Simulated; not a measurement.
# TbPO$_{4}$: single-point calculation (part 1 of 2)

The run: single-point calculation of TbPO$_{4}$ (Cmcm, 12 atoms in the cell). Method and program: DFT PBE, scalar-relativistic, plane waves, PAW, no spin polarisation.

Figures and captions count atoms from 1; the log counts them from 0 in places.

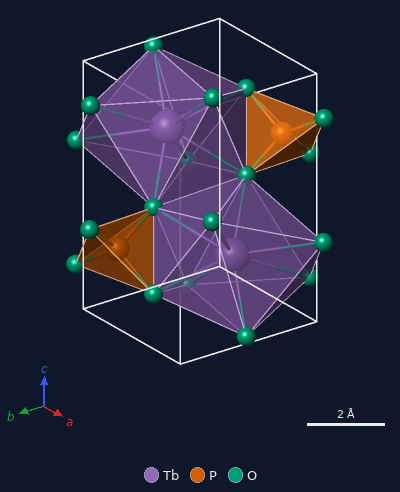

Fig. 1: The input geometry (polyhedral view of the cell of the calculation, seen at an oblique angle; polyhedra are completed across the faces of the cell).

## Input file
```yaml
crystal:
  lattice:
    - [3.5085907122, -3.1045259624, 0.0]
    - [3.5085907122, 3.1045259624, 0.0]
    - [0.0, 0.0, 7.0137127953]
  atoms:
    - { symbol: Tb, position: [0.3599178223, 0.6400821777, 0.75] }
    - { symbol: Tb, position: [0.6400821777, 0.3599178223, 0.25] }
    - { symbol: P, position: [0.1470776429, 0.8529223571, 0.25] }
    - { symbol: P, position: [0.8529223571, 0.1470776429, 0.75] }
    - { symbol: O, position: [0.8213184028, 0.8247514029, 0.25] }
    - { symbol: O, position: [0.1752485971, 0.1786815972, 0.25] }
    - { symbol: O, position: [0.1786815972, 0.1752485971, 0.75] }
    - { symbol: O, position: [0.8247514029, 0.8213184028, 0.75] }
    - { symbol: O, position: [0.3017562759, 0.6982437241, 0.0753112199] }
    - { symbol: O, position: [0.3017562759, 0.6982437241, 0.4246887801] }
    - { symbol: O, position: [0.6982437241, 0.3017562759, 0.5753112199] }
    - { symbol: O, position: [0.6982437241, 0.3017562759, 0.9246887801] }
basis:
  ecutwfc: 420
  ecutrho_ratio: 4
kpoints:
  mp_grid: { grid: [6, 6, 4] }
hamiltonian:
  xc: pbe
scf:
  occupations: { method: gaussian, width: 0.05 }
output:
  forces: true
  stress: true
  eigenvalues: true
```

Hardware: 4 threads of Arm Neoverse N1, 60 GiB of memory available, shared host.

Run as:
```bash
dft run input.yaml --threads 4 --pin off --max-ram 10240MiB --backend cpu --events-out ev --progress --plain --runs-dir out
```

## Output
```
Engine: dft, aarch64-unknown-linux-gnu
Pseudopotentials: kind: paw
Pseudopotential: Tb, paw, valence charge 19, recommended cutoff 420 eV (normal), Tb.paw
Pseudopotential: P, paw, valence charge 5, recommended cutoff 420 eV (normal), P.paw
Pseudopotential: O, paw, valence charge 6, recommended cutoff 420 eV (normal), O.paw
Functional definition: PBE
  parameter kappa = 0.804
  parameter beta = 0.06672455060314922
  exchange = pbe_x(kappa = kappa, mu = beta*pi^2/3)
  correlation = pbe_c(beta = beta)
Crystal: 12 atoms, lattice volume = 152.794 Å³
Basis set: ecut = 420 eV, 3011 PW (Γ), exchange–correlation on 64×64×96 points (8 copies of the dense FFT grid, shifted against one another)
Bands: 60, of which v1, the nominal top of the filled ones, is band 48 counted from 1 (47 counted from 0)
Symmetry: 8 space group operations
Space group: Cmcm (ITA 63), of the structure as read, at distance tolerance 5.3e-5 Å
k-points: 39 of 144
Non-local potential: Tb, projectors of the file, l = 0: 3, l = 1: 2, l = 2: 2, l = 3: 3
Non-local potential: P, projectors of the file, l = 0: 2, l = 1: 2, l = 2: 2
Non-local potential: O, projectors of the file, l = 0: 2, l = 1: 2, l = 2: 1
PAW form: soft (Blöchl's): semilocal exchange-correlation on the pseudo side does not see the compensation charge
PAW one-centre angular grid: Tb, 590 points (default); XC on 64 Gauss nodes
PAW one-centre angular grid: P, 110 points (default); XC on 64 Gauss nodes
PAW one-centre angular grid: O, 110 points (default); XC on 64 Gauss nodes
Initial density: superposition of atomic densities (neutral atoms: chi_scale 0, normalization atom), corrected by the library's trained network
Initial wavefunctions: pseudopotential atomic-orbital guess
Functional: x = pbe(κ = 0.804, μ = 0.2195149727645171), c = pbe(β = 0.06672455060314922)
SCF iter   1: F=—  HF=-25940.668832 eV  |F-HF|=—  |Δ(HF+E_count)|=         —  Δρ=1.90e-2  dr2=1.71e-1  ethr=1.77e-3  ⟨swp⟩=7.6  Hψ=11440  notcnv=0  defer=35
preconditioner: auto → LDOS  [metal: Δε(μ)=0.001 eV  Ē_g=11.249 eV  σ=0.050 eV  W_gap=0.02  n_scr=36 (ndim 8)  ℏωp=28.8 eV  f_vac=0.083  D(μ)=149.25/eV (n_scr^D=6042)  β→1.0]
SCF iter   2: F=—  HF=-25945.846250 eV  |F-HF|=—  |Δ(HF+E_count)|=    5.18e0  Δρ=1.45e-1  dr2=9.30e0  ethr=1.78e-4  ⟨swp⟩=4.1  Hψ=5224  notcnv=0  defer=67  recentre
SCF iter   3: F=—  HF=-25940.728860 eV  |F-HF|=—  |Δ(HF+E_count)|=    5.12e0  Δρ=3.60e-2  dr2=5.59e-1  ethr=1.78e-4  ⟨swp⟩=3.0  Hψ=4956  notcnv=0  defer=231
SCF iter   4: F=—  HF=-25940.947668 eV  |F-HF|=—  |Δ(HF+E_count)|=   2.19e-1  Δρ=9.21e-2  dr2=3.69e0  ethr=1.78e-4  ⟨swp⟩=3.7  Hψ=3023  notcnv=0  defer=68  recentre
SCF iter   5: F=—  HF=-25940.758099 eV  |F-HF|=—  |Δ(HF+E_count)|=   1.90e-1  Δρ=4.37e-2  dr2=8.27e-1  ethr=1.78e-4  ⟨swp⟩=1.3  Hψ=2292  notcnv=0  defer=68
SCF iter   6: F=—  HF=-25940.754442 eV  |F-HF|=—  |Δ(HF+E_count)|=   3.66e-3  Δρ=2.81e-2  dr2=3.30e-1  ethr=1.78e-4  ⟨swp⟩=1.3  Hψ=2286  notcnv=0  defer=68
SCF iter   7: F=—  HF=-25940.767043 eV  |F-HF|=—  |Δ(HF+E_count)|=   1.26e-2  Δρ=2.83e-2  dr2=3.39e-1  ethr=1.78e-4  ⟨swp⟩=1.6  Hψ=2300  notcnv=0  defer=68
SCF iter   8: F=—  HF=-25940.896713 eV  |F-HF|=—  |Δ(HF+E_count)|=   1.30e-1  Δρ=6.23e-2  dr2=1.70e0  ethr=1.78e-4  ⟨swp⟩=1.3  Hψ=2399  notcnv=0  defer=69  recentre
SCF iter   9: F=—  HF=-25940.791590 eV  |F-HF|=—  |Δ(HF+E_count)|=   1.05e-1  Δρ=2.31e-2  dr2=2.30e-1  ethr=1.78e-4  ⟨swp⟩=1.6  Hψ=2639  notcnv=0  defer=70
SCF iter  10: F=—  HF=-25940.755939 eV  |F-HF|=—  |Δ(HF+E_count)|=   3.57e-2  Δρ=1.67e-2  dr2=1.14e-1  ethr=1.78e-4  ⟨swp⟩=1.2  Hψ=2301  notcnv=0  defer=70
SCF iter  11: F=—  HF=-25940.779386 eV  |F-HF|=—  |Δ(HF+E_count)|=   2.34e-2  Δρ=7.94e-3  dr2=1.31e-2  ethr=1.19e-4  ⟨swp⟩=1.4  Hψ=2324  notcnv=0  defer=70
SCF iter  12: F=—  HF=-25940.813943 eV  |F-HF|=—  |Δ(HF+E_count)|=   3.46e-2  Δρ=2.18e-2  dr2=2.01e-1  ethr=1.37e-5  ⟨swp⟩=2.1  Hψ=4456  notcnv=0  defer=70  recentre
SCF iter  13: F=—  HF=-25940.780760 eV  |F-HF|=—  |Δ(HF+E_count)|=   3.32e-2  Δρ=3.49e-2  dr2=5.12e-1  ethr=1.37e-5  ⟨swp⟩=2.1  Hψ=4672  notcnv=0  defer=70
SCF iter  14: F=—  HF=-25940.727898 eV  |F-HF|=—  |Δ(HF+E_count)|=   5.29e-2  Δρ=1.22e-2  dr2=6.37e-2  ethr=1.37e-5  ⟨swp⟩=2.8  Hψ=4622  notcnv=0  defer=70
SCF iter  15: F=—  HF=-25940.891075 eV  |F-HF|=—  |Δ(HF+E_count)|=   1.63e-1  Δρ=1.33e-2  dr2=9.19e-2  ethr=1.37e-5  ⟨swp⟩=2.0  Hψ=4540  notcnv=0  defer=70
SCF iter  16: F=—  HF=-25940.878594 eV  |F-HF|=—  |Δ(HF+E_count)|=   1.25e-2  Δρ=7.56e-3  dr2=2.16e-2  ethr=1.37e-5  ⟨swp⟩=2.6  Hψ=4415  notcnv=0  defer=70
SCF iter  17: F=—  HF=-25940.958688 eV  |F-HF|=—  |Δ(HF+E_count)|=   8.01e-2  Δρ=2.66e-2  dr2=3.09e-1  ethr=1.37e-5  ⟨swp⟩=2.2  Hψ=3299  notcnv=0  defer=70  recentre
SCF iter  18: F=—  HF=-25940.891673 eV  |F-HF|=—  |Δ(HF+E_count)|=   6.70e-2  Δρ=9.87e-3  dr2=4.09e-2  ethr=1.37e-5  ⟨swp⟩=2.2  Hψ=3301  notcnv=0  defer=69
SCF iter  19: F=—  HF=-25940.916404 eV  |F-HF|=—  |Δ(HF+E_count)|=   2.47e-2  Δρ=1.34e-2  dr2=7.59e-2  ethr=1.37e-5  ⟨swp⟩=1.0  Hψ=2381  notcnv=0  defer=69
SCF iter  20: F=—  HF=-25940.916909 eV  |F-HF|=—  |Δ(HF+E_count)|=   5.06e-4  Δρ=5.85e-3  dr2=1.35e-2  ethr=1.37e-5  ⟨swp⟩=2.0  Hψ=2614  notcnv=0  defer=69
SCF iter  21: F=—  HF=-25940.924236 eV  |F-HF|=—  |Δ(HF+E_count)|=   7.33e-3  Δρ=4.86e-3  dr2=9.34e-3  ethr=1.37e-5  ⟨swp⟩=1.9  Hψ=2337  notcnv=0  defer=69
SCF iter  22: F=—  HF=-25940.922675 eV  |F-HF|=—  |Δ(HF+E_count)|=   1.56e-3  Δρ=5.42e-3  dr2=1.63e-2  ethr=9.73e-6  ⟨swp⟩=1.9  Hψ=2797  notcnv=0  defer=69
SCF iter  23: F=—  HF=-25940.922545 eV  |F-HF|=—  |Δ(HF+E_count)|=   1.31e-4  Δρ=2.03e-3  dr2=3.01e-3  ethr=9.73e-6  ⟨swp⟩=1.5  Hψ=2391  notcnv=0  defer=69
SCF iter  24: F=—  HF=-25940.922557 eV  |F-HF|=—  |Δ(HF+E_count)|=   1.21e-5  Δρ=1.23e-3  dr2=1.64e-3  ethr=3.14e-6  ⟨swp⟩=1.5  Hψ=2379  notcnv=0  defer=69
SCF iter  25: F=—  HF=-25940.922774 eV  |F-HF|=—  |Δ(HF+E_count)|=   2.17e-4  Δρ=2.16e-3  dr2=2.49e-3  ethr=1.71e-6  ⟨swp⟩=1.8  Hψ=2408  notcnv=0  defer=69
SCF iter  26: F=—  HF=-25940.923027 eV  |F-HF|=—  |Δ(HF+E_count)|=   2.53e-4  Δρ=1.39e-3  dr2=9.29e-4  ethr=1.71e-6  ⟨swp⟩=1.6  Hψ=2316  notcnv=0  defer=69
SCF iter  27: F=—  HF=-25940.923384 eV  |F-HF|=—  |Δ(HF+E_count)|=   3.57e-4  Δρ=2.74e-3  dr2=3.17e-3  ethr=9.67e-7  ⟨swp⟩=1.7  Hψ=2374  notcnv=0  defer=69  recentre
SCF iter  28: F=—  HF=-25940.932230 eV  |F-HF|=—  |Δ(HF+E_count)|=   8.85e-3  Δρ=1.43e-2  dr2=8.92e-2  ethr=9.67e-7  ⟨swp⟩=2.0  Hψ=4273  notcnv=0  defer=69
SCF iter  29: F=—  HF=-25940.923193 eV  |F-HF|=—  |Δ(HF+E_count)|=   9.04e-3  Δρ=6.36e-4  dr2=2.51e-4  ethr=9.67e-7  ⟨swp⟩=2.0  Hψ=4296  notcnv=0  defer=69
SCF iter  30: F=—  HF=-25940.923100 eV  |F-HF|=—  |Δ(HF+E_count)|=   9.29e-5  Δρ=4.25e-4  dr2=1.95e-4  ethr=2.61e-7  ⟨swp⟩=1.2  Hψ=2284  notcnv=0  defer=69
SCF iter  31: F=—  HF=-25940.923139 eV  |F-HF|=—  |Δ(HF+E_count)|=   3.89e-5  Δρ=6.76e-4  dr2=2.45e-4  ethr=2.04e-7  ⟨swp⟩=1.3  Hψ=2293  notcnv=0  defer=69
SCF iter  32: F=—  HF=-25940.923194 eV  |F-HF|=—  |Δ(HF+E_count)|=   5.47e-5  Δρ=1.05e-3  dr2=5.02e-4  ethr=2.04e-7  ⟨swp⟩=1.3  Hψ=2300  notcnv=0  defer=69
SCF iter  33: F=—  HF=-25940.923113 eV  |F-HF|=—  |Δ(HF+E_count)|=   8.06e-5  Δρ=2.84e-4  dr2=4.52e-5  ethr=2.04e-7  ⟨swp⟩=1.4  Hψ=2338  notcnv=0  defer=69
SCF iter  34: F=—  HF=-25940.923277 eV  |F-HF|=—  |Δ(HF+E_count)|=   1.64e-4  Δρ=1.91e-4  dr2=2.50e-5  ethr=4.71e-8  ⟨swp⟩=2.1  Hψ=2598  notcnv=0  defer=69
SCF iter  35: F=—  HF=-25940.923280 eV  |F-HF|=—  |Δ(HF+E_count)|=   3.35e-6  Δρ=2.47e-4  dr2=3.26e-5  ethr=2.61e-8  ⟨swp⟩=1.7  Hψ=2373  notcnv=0  defer=69
SCF iter  36: F=—  HF=-25940.923278 eV  |F-HF|=—  |Δ(HF+E_count)|=   2.65e-6  Δρ=1.83e-4  dr2=1.94e-5  ethr=2.61e-8  ⟨swp⟩=1.5  Hψ=2330  notcnv=0  defer=69
SCF iter  37: F=—  HF=-25940.923277 eV  |F-HF|=—  |Δ(HF+E_count)|=   1.04e-6  Δρ=5.05e-5  dr2=2.71e-6  ethr=2.02e-8  ⟨swp⟩=1.5  Hψ=2317  notcnv=0  defer=69
SCF iter  38: F=—  HF=-25940.923279 eV  |F-HF|=—  |Δ(HF+E_count)|=   2.20e-6  Δρ=8.01e-5  dr2=4.25e-6  ethr=2.83e-9  ⟨swp⟩=1.6  Hψ=2377  notcnv=0  defer=69
SCF iter  39: F=—  HF=-25940.923280 eV  |F-HF|=—  |Δ(HF+E_count)|=   1.20e-6  Δρ=6.26e-5  dr2=2.60e-6  ethr=2.83e-9  ⟨swp⟩=1.2  Hψ=2284  notcnv=0  defer=69
SCF iter  40: F=—  HF=-25940.923284 eV  |F-HF|=—  |Δ(HF+E_count)|=   3.78e-6  Δρ=4.72e-5  dr2=1.15e-6  ethr=2.71e-9  ⟨swp⟩=2.7  Hψ=4244  notcnv=0  defer=69
SCF iter  41: F=—  HF=-25940.923287 eV  |F-HF|=—  |Δ(HF+E_count)|=   2.69e-6  Δρ=2.33e-5  dr2=5.97e-7  ethr=1.20e-9  ⟨swp⟩=2.0  Hψ=2428  notcnv=0  defer=69
SCF iter  42: F=—  HF=-25940.923288 eV  |F-HF|=—  |Δ(HF+E_count)|=   1.67e-6  Δρ=5.87e-5  dr2=1.57e-6  ethr=6.21e-10  ⟨swp⟩=2.7  Hψ=4163  notcnv=0  defer=69  recentre
SCF iter  43: F=—  HF=-25940.923288 eV  |F-HF|=—  |Δ(HF+E_count)|=   5.01e-7  Δρ=5.48e-5  dr2=1.21e-6  ethr=6.21e-10  ⟨swp⟩=2.0  Hψ=2515  notcnv=0  defer=69
SCF iter  44: F=—  HF=-25940.923289 eV  |F-HF|=—  |Δ(HF+E_count)|=   1.45e-6  Δρ=3.58e-5  dr2=6.89e-7  ethr=6.21e-10  ⟨swp⟩=2.1  Hψ=4206  notcnv=0  defer=69
SCF iter  45: F=—  HF=-25940.923293 eV  |F-HF|=—  |Δ(HF+E_count)|=   3.79e-6  Δρ=4.04e-5  dr2=1.08e-6  ethr=6.21e-10  ⟨swp⟩=2.0  Hψ=4209  notcnv=0  defer=69
SCF iter  46: F=—  HF=-25940.923297 eV  |F-HF|=—  |Δ(HF+E_count)|=   4.15e-6  Δρ=4.56e-5  dr2=1.50e-6  ethr=6.21e-10  ⟨swp⟩=2.0  Hψ=4271  notcnv=0  defer=69
SCF iter  47: F=—  HF=-25940.923300 eV  |F-HF|=—  |Δ(HF+E_count)|=   3.27e-6  Δρ=3.99e-5  dr2=7.35e-7  ethr=6.21e-10  ⟨swp⟩=2.0  Hψ=4268  notcnv=0  defer=69
SCF iter  48: F=—  HF=-25940.923302 eV  |F-HF|=—  |Δ(HF+E_count)|=   1.18e-6  Δρ=6.42e-5  dr2=2.00e-6  ethr=6.21e-10  ⟨swp⟩=1.8  Hψ=2377  notcnv=0  defer=69
SCF iter  49: F=—  HF=-25940.923302 eV  |F-HF|=—  |Δ(HF+E_count)|=   6.98e-7  Δρ=2.41e-5  dr2=4.54e-7  ethr=6.21e-10  ⟨swp⟩=2.0  Hψ=2519  notcnv=0  defer=69
SCF iter  50: F=—  HF=-25940.923298 eV  |F-HF|=—  |Δ(HF+E_count)|=   4.39e-6  Δρ=3.03e-5  dr2=4.62e-7  ethr=4.73e-10  ⟨swp⟩=2.0  Hψ=4240  notcnv=0  defer=69
SCF iter  51: F=—  HF=-25940.923298 eV  |F-HF|=—  |Δ(HF+E_count)|=   2.49e-7  Δρ=8.90e-5  dr2=3.52e-6  ethr=4.73e-10  ⟨swp⟩=2.0  Hψ=2504  notcnv=0  defer=69  recentre
SCF iter  52: F=—  HF=-25940.923295 eV  |F-HF|=—  |Δ(HF+E_count)|=   3.42e-6  Δρ=5.84e-5  dr2=1.51e-6  ethr=4.73e-10  ⟨swp⟩=2.0  Hψ=4216  notcnv=0  defer=69
SCF iter  53: F=—  HF=-25940.923296 eV  |F-HF|=—  |Δ(HF+E_count)|=   1.21e-6  Δρ=1.69e-5  dr2=1.32e-7  ethr=4.73e-10  ⟨swp⟩=2.2  Hψ=4068  notcnv=0  defer=69
```

The PBE single point behind this (12 atoms in its input) took 3.1 min (wall time) on 4 threads of Arm Neoverse N1. The machine was shared, and the program was a development build.
